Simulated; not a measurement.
# Layer-resolved density of states of two layers of Ti₂NCl₂ MXene

The density of states of two layers of Ti₂NCl₂ MXene, projected onto the atoms of each layer (PBE-D3(BJ), 24 × 24 k-points in the plane). Symbols along the top name the layers, the dashed line is the Fermi level. The brightest or darkest 1 % of values share one colour.

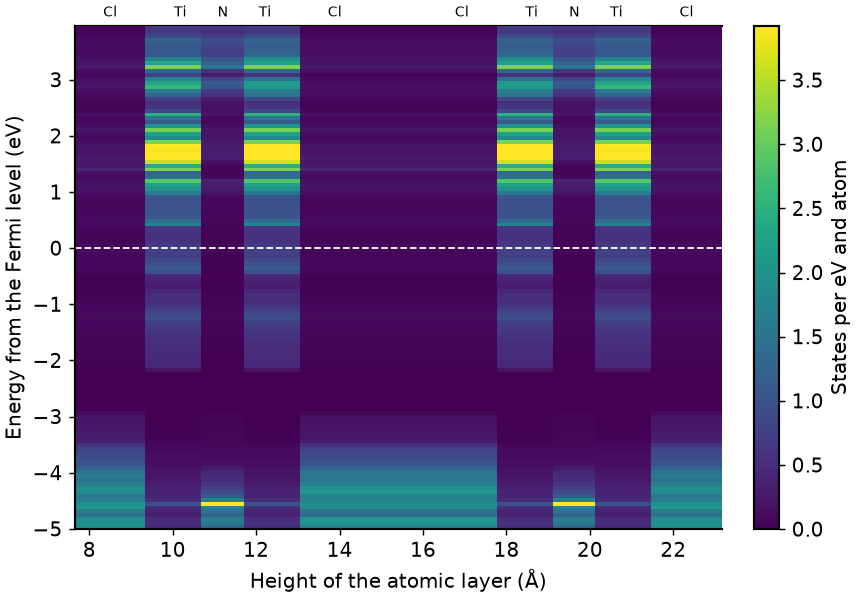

Within 1 eV of the Fermi level the Ti layers at 10.2, 12.2, 18.6 and 20.6 Å have the most states, 0.80 per eV and atom, and the N layers at 11.2 and 19.6 Å the fewest, 0.05. Whether such a sheet can be made isn't tested here.

Values given without a source come from calculations.

Run time: 60 s on 4 threads of Arm Neoverse V2, shared host (SCF and DOS, PBE-D3(BJ), Ti2NCl2, 10 atoms, k-mesh 24×24×1, cutoff 420 eV).
